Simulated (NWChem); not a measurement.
**the pair CHN···CH4Si, step by step**

Aim: the energy (singlet C2H5NSi, B3LYP-D3(0)/def2-SVP), then the energy (singlet HCN, B3LYP-D3(0)/def2-SVP), then the energy (singlet CH4Si, B3LYP-D3(0)/def2-SVP), then the energy (singlet HCN, B3LYP-D3(0)/def2-SVP), then a single-point energy (singlet CH4Si, B3LYP-D3(0)/def2-SVP) of C2H5NSi and its partners. 

The calculation is run with NWChem 7.3.0.

### Step 1. The molecule

C2H5NSi has 9 atoms, charge 0, and is taken as a singlet. The two molecules were placed rigidly side by side, at 0.85 times their contact distance; the pair isn't optimised.

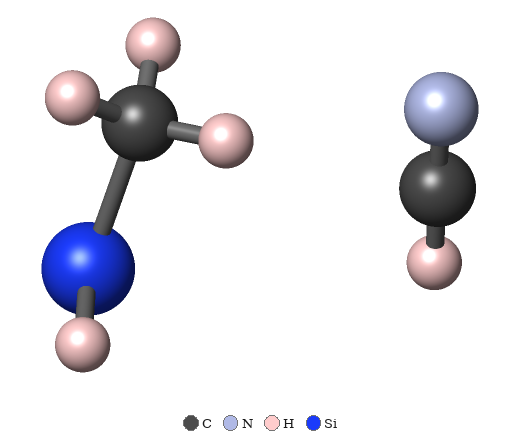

The structure, seen from a chosen angle (carbon dark grey, nitrogen light blue, hydrogen pink, silicon blue).

### Step 2. The energy at B3LYP-D3(0)/def2-SVP (run 1)

Contents of c2h5nsi.nw:

```
echo
start c2h5nsi
memory total 2200 mb
charge 0

geometry units bohr noautosym nocenter noautoz
  C   -0.01058247  -0.04610932  -0.01063916
  N    0.47621098   2.00499942   0.48220142
  H   -0.46562852  -1.95889010  -0.47154336
  C    3.04831721  -0.78346155   5.44226006
  Si   3.36666047  -4.32212490   5.03604453
  H    4.68922310  -0.04798015   6.47590246
  H    1.32622869  -0.21025093   6.41881383
  H    3.10769241   0.13549336   3.58333647
  H    5.91180031  -4.15076454   3.67152999
end

basis "ao basis" spherical bse
  * library def2-SVP
end

dft
  xc b3lyp
  mult 1
  disp vdw 3
  grid fine
  convergence energy 1e-08
  maxiter 100
  mulliken
  print low
end

task dft energy
```

Launch:

```sh
$ nwchem c2h5nsi.nw > c2h5nsi.out
```

Log:

```text
[...]
 d= 0,ls=0.0,diis     1   -423.1029118450 -5.43D+02  1.43D-02  6.06D-01     1.9
[...]
 d= 0,ls=0.0,diis    10   -423.1891359434 -7.43D-09  3.92D-07  1.25D-09    13.7
         Total DFT energy =     -423.189135943441
      One electron energy =     -817.580453092960
           Coulomb energy =      315.180292445810
    Exchange-Corr. energy =      -40.387757890913
 Nuclear repulsion energy =      119.602556867828
    Dispersion correction =       -0.003774273206
[...]
      Total Density - Mulliken Population Analysis
     ---------------------------------------------
    Atom       Charge   Shell Charges
 -----------   ------   -------------------------------------------------------
    1 C    6     6.07   1.99  0.93  0.30  2.04  0.78  0.03
    2 N    7     7.00   1.99  1.09  0.57  2.22  1.08  0.03
    3 H    1     0.92   0.71  0.17  0.03
    4 C    6     6.28   1.98  0.90  0.23  2.13  1.02  0.02
    5 Si  14    13.77   2.00  1.99  1.27  0.60  5.92  1.02  0.87  0.11
    6 H    1     0.95   0.73  0.20  0.03
    7 H    1     0.95   0.74  0.19  0.02
    8 H    1     0.93   0.72  0.19  0.03
    9 H    1     1.13   0.74  0.38  0.01
[...]
```

It took 14 s on 1 thread of Intel Xeon Platinum 8488C (Sapphire Rapids), shared host; peak memory 0.12 GiB.

### Step 3. HCN: the energy at B3LYP-D3(0)/def2-SVP (run 2)

Contents of chn.nw:

```
START chn
TITLE "CHN"
memory 2200 mb
GEOMETRY units au noautosym nocenter noautoz
  C  -0.01058247 -0.04610932 -0.01063916
  N   0.47621098  2.00499942  0.48220142
  H  -0.46562852 -1.95889010 -0.47154336
END
BASIS spherical bse
  * library def2-SVP
END
DFT
  xc b3lyp
  disp vdw 3
  grid fine
  convergence energy 1e-08
  maxiter 100
  mulliken
  noprint "final vectors analysis"
END
TASK dft energy
```

Launch:

```sh
$ nwchem chn.nw > chn.out
```

Log:

```text
[...]
          Wavefunction type:  closed shell.
          No. of atoms     :     3
          No. of electrons :    14
[...]
          Charge           :     0
          Spin multiplicity:     1
[...]
          AO basis - number of functions:    33
[...]
              XC Information
              --------------
                         B3LYP Method XC Potential
                     Hartree-Fock (Exact) Exchange  0.200
                        Slater Exchange Functional  0.800 local
                    Becke 1988 Exchange Functional  0.720 non-local
              Lee-Yang-Parr Correlation Functional  0.810
                  VWN I RPA Correlation Functional  0.190 local
[...]
 d= 0,ls=0.0,diis     1    -93.2870069596 -1.17D+02  3.13D-02  4.46D-01     0.2
[...]
 d= 0,ls=0.0,diis     8    -93.3519039239  6.65D-09  3.50D-06  7.15D-08     1.0
         Total DFT energy =      -93.351903923940
      One electron energy =     -172.988756915787
           Coulomb energy =       68.191653841449
    Exchange-Corr. energy =      -12.598832472804
 Nuclear repulsion energy =       24.044168538358
    Dispersion correction =       -0.000136915156
[...]
      Total Density - Mulliken Population Analysis
     ---------------------------------------------
    Atom       Charge   Shell Charges
 -----------   ------   -------------------------------------------------------
    1 C    6     6.09   1.99  0.93  0.30  2.03  0.80  0.03
    2 N    7     6.99   1.99  1.09  0.55  2.22  1.10  0.03
    3 H    1     0.92   0.71  0.18  0.03
[...]
```

It took 1.6 s on 1 thread of Intel Xeon Platinum 8488C (Sapphire Rapids), shared host; peak memory 0.11 GiB.

### Step 4. CH4Si: the energy at B3LYP-D3(0)/def2-SVP (run 3)

Contents of run.nw:

```
start run
memory stack 880 mb heap 220 mb global 1100 mb
geometry units angstroms noautosym nocenter noautoz
  C     1.613100   -0.414590    2.879920
  Si    1.781560   -2.287170    2.664960
  H     2.481430   -0.025390    3.426900
  H     0.701810   -0.111260    3.396690
  H     1.644520    0.071700    1.896220
  H     3.128390   -2.196490    1.942890
end
basis spherical bse
  * library def2-SVP
end
dft
  xc b3lyp
  disp vdw 3
  grid fine
  convergence energy 1e-08
  maxiter 100
  mulliken
  print low
end
task dft energy
```

Launch:

```sh
$ nwchem run.nw > run.out
```

Log:

```text
[...]
 d= 0,ls=0.0,diis     1   -329.8200459429 -3.78D+02  9.57D-03  1.44D-01     0.8
[...]
 d= 0,ls=0.0,diis     8   -329.8387843176 -6.60D-10  3.43D-07  1.81D-10     4.7
         Total DFT energy =     -329.838784317618
      One electron energy =     -550.815774633677
           Coulomb energy =      200.157562027713
    Exchange-Corr. energy =      -27.783280364938
 Nuclear repulsion energy =       48.603562791373
    Dispersion correction =       -0.000854138088
[...]
      Total Density - Mulliken Population Analysis
     ---------------------------------------------
    Atom       Charge   Shell Charges
 -----------   ------   -------------------------------------------------------
    1 C    6     6.28   1.98  0.90  0.23  2.13  1.01  0.02
    2 Si  14    13.74   2.00  1.99  1.27  0.59  5.92  1.01  0.85  0.11
    3 H    1     0.95   0.73  0.20  0.03
    4 H    1     0.95   0.74  0.19  0.02
    5 H    1     0.95   0.73  0.20  0.03
    6 H    1     1.14   0.74  0.39  0.01
[...]
```

Run time: 5.4 s. Hardware: 1 thread of Intel Xeon Platinum 8488C (Sapphire Rapids), shared host; peak memory 0.12 GiB.

### Step 5. HCN among ghost functions: the energy at B3LYP-D3(0)/def2-SVP (with ghost functions) (run 4)

Contents of work.nw:

```
start work
title "CHN"
memory stack 880 mb heap 220 mb global 1100 mb

geometry units angstrom noautosym nocenter noautoz
   C       -0.005600      -0.024400      -0.005630
   N        0.252000       1.061000       0.255170
   H       -0.246400      -1.036600      -0.249530
   bqC      1.613100    -0.414590     2.879920
   bqSi     1.781560    -2.287170     2.664960
   bqH      2.481430    -0.025390     3.426900
   bqH      0.701810    -0.111260     3.396690
   bqH      1.644520     0.071700     1.896220
   bqH      3.128390    -2.196490     1.942890
end

basis spherical bse
   C library def2-SVP
   N library def2-SVP
   H library def2-SVP
   bqC library C def2-SVP
   bqSi library Si def2-SVP
   bqH library H def2-SVP
end

dft
   xc b3lyp
   mult 1
   disp vdw 3
   grid fine
   convergence energy 1e-08
   iterations 100
   mulliken
   print low
end

task dft energy
```

Launch:

```sh
$ nwchem work.nw > work.out
```

Log:

```text
[...]
 d= 0,ls=0.0,diis     1    -93.2877902420 -1.17D+02  1.24D-02  4.47D-01     1.6
[...]
 d= 0,ls=0.0,diis     8    -93.3527271935  6.76D-09  1.40D-06  7.28D-08    10.4
         Total DFT energy =      -93.352727193463
      One electron energy =     -172.967788781707
           Coulomb energy =       68.166897178522
    Exchange-Corr. energy =      -12.595868990819
 Nuclear repulsion energy =       24.044170315625
    Dispersion correction =       -0.000136915085
[...]
      Total Density - Mulliken Population Analysis
     ---------------------------------------------
    Atom       Charge   Shell Charges
 -----------   ------   -------------------------------------------------------
    1 C    6     6.07   1.99  0.94  0.30  2.03  0.78  0.03
    2 N    7     6.99   1.99  1.09  0.57  2.22  1.09  0.03
    3 H    1     0.92   0.71  0.18  0.03
    4 X    0    -0.01  -0.00  0.00 -0.01 -0.00 -0.00 -0.00
    5 X    0     0.00  -0.00 -0.00 -0.00  0.00 -0.00  0.00  0.00  0.00
    6 X    0     0.00   0.00  0.00 -0.00
    7 X    0     0.00  -0.00  0.00  0.00
    8 X    0     0.02  -0.00  0.02 -0.00
    9 X    0    -0.00  -0.00 -0.00 -0.00
[...]
```

Wall time 11 s (1 thread of Intel Xeon Platinum 8488C (Sapphire Rapids), shared host); peak memory 0.12 GiB.

### Step 6. CH4Si among ghost functions: the energy at B3LYP-D3(0)/def2-SVP (with ghost functions) (run 5)

Contents of m1.nw:

```
start m1
title "CH4Si energy"
memory stack 880 mb heap 220 mb global 1100 mb

geometry units angstroms noautosym nocenter noautoz
  C     1.613100   -0.414590    2.879920
  Si    1.781560   -2.287170    2.664960
  H     2.481430   -0.025390    3.426900
  H     0.701810   -0.111260    3.396690
  H     1.644520    0.071700    1.896220
  H     3.128390   -2.196490    1.942890
  bqC     -0.005600    -0.024400    -0.005630
  bqN      0.252000     1.061000     0.255170
  bqH     -0.246400    -1.036600    -0.249530
end

basis spherical bse
  C library def2-SVP
  Si library def2-SVP
  H library def2-SVP
  bqC library C def2-SVP
  bqN library N def2-SVP
  bqH library H def2-SVP
end

dft
  xc b3lyp
  disp vdw 3
  grid fine
  convergence energy 1e-08
  maxiter 100
  mulliken
  noprint "final vectors analysis"
end

task dft energy
```

Launch:

```sh
$ nwchem m1.nw > m1.out
```

Log:

```text
[...]
          Wavefunction type:  closed shell.
          No. of atoms     :     9
          No. of electrons :    24
[...]
          Charge           :     0
          Spin multiplicity:     1
[...]
          AO basis - number of functions:    85
[...]
              XC Information
              --------------
                         B3LYP Method XC Potential
                     Hartree-Fock (Exact) Exchange  0.200
                        Slater Exchange Functional  0.800 local
                    Becke 1988 Exchange Functional  0.720 non-local
              Lee-Yang-Parr Correlation Functional  0.810
                  VWN I RPA Correlation Functional  0.190 local
[...]
 d= 0,ls=0.0,diis     1   -329.8202541798 -3.78D+02  5.92D-03  1.44D-01     1.8
[...]
 d= 0,ls=0.0,diis     8   -329.8390213233 -6.81D-10  2.16D-07  1.88D-10    10.8
         Total DFT energy =     -329.839021323334
      One electron energy =     -550.809087655562
           Coulomb energy =      200.149750533230
    Exchange-Corr. energy =      -27.782392854286
 Nuclear repulsion energy =       48.603562791373
    Dispersion correction =       -0.000854138088
[...]
      Total Density - Mulliken Population Analysis
     ---------------------------------------------
    Atom       Charge   Shell Charges
 -----------   ------   -------------------------------------------------------
    1 C    6     6.28   1.98  0.90  0.23  2.13  1.02  0.02
    2 Si  14    13.74   2.00  1.99  1.28  0.58  5.92  1.01  0.85  0.11
    3 H    1     0.95   0.73  0.20  0.03
    4 H    1     0.95   0.74  0.19  0.02
    5 H    1     0.94   0.73  0.19  0.03
    6 H    1     1.14   0.74  0.39  0.01
    7 X    0     0.01  -0.00 -0.00  0.00 -0.00  0.00 -0.00
    8 X    0    -0.00   0.00 -0.00 -0.00 -0.00  0.00  0.00
    9 X    0     0.00  -0.00  0.00 -0.00
[...]
```

Run time: 12 s. Hardware: 1 thread of Intel Xeon Platinum 8488C (Sapphire Rapids), shared host; peak memory 0.12 GiB.

### Step 7. Results

```
                                                                                                                quantity          value
                                                                               run 1, B3LYP-D3(0)/def2-SVP: total energy  -423.18914 Eh
                                                                          run 1, B3LYP-D3(0)/def2-SVP: dispersion energy   -9.91 kJ/mol
                                                                                                       HCN: total energy   -93.35190 Eh
                                                                                                      HCN: dipole moment         2.83 D
                                                                                                  HCN: dispersion energy   -0.36 kJ/mol
                                                                                                     CH4Si: total energy  -329.83878 Eh
                                                                                                CH4Si: dispersion energy   -2.24 kJ/mol
                                                                                 HCN among ghost functions: total energy   -93.35273 Eh
                                                                            HCN among ghost functions: dispersion energy   -0.36 kJ/mol
                                                                               CH4Si among ghost functions: total energy  -329.83902 Eh
                                                                              CH4Si among ghost functions: dipole moment         1.14 D
                                                                          CH4Si among ghost functions: dispersion energy   -2.24 kJ/mol
              interaction energy of the rigid parts HCN and CH4Si (parts in their own basis; closest atoms 2.37 Å apart)       0.042 eV
interaction energy of the rigid parts HCN and CH4Si (parts in the whole basis, counterpoise; closest atoms 2.37 Å apart)       0.071 eV
```

**Reading.** The interaction energy of the rigid parts HCN and CH4Si (parts in their own basis; closest atoms 2.37 Å apart) is 0.04 eV (4.1 kJ/mol): the parts repel at this shape. Without counterpoise this holds the superposition error of the basis. The interaction energy of the rigid parts HCN and CH4Si (parts in the whole basis, counterpoise; closest atoms 2.37 Å apart) is 0.07 eV (1.6 kcal/mol): the parts repel at this shape. The basis-set superposition error is 2.8 kJ/mol. Mulliken charges (CH4Si) run from -0.28 on C1 to +0.26 on Si2; they depend strongly on the basis.
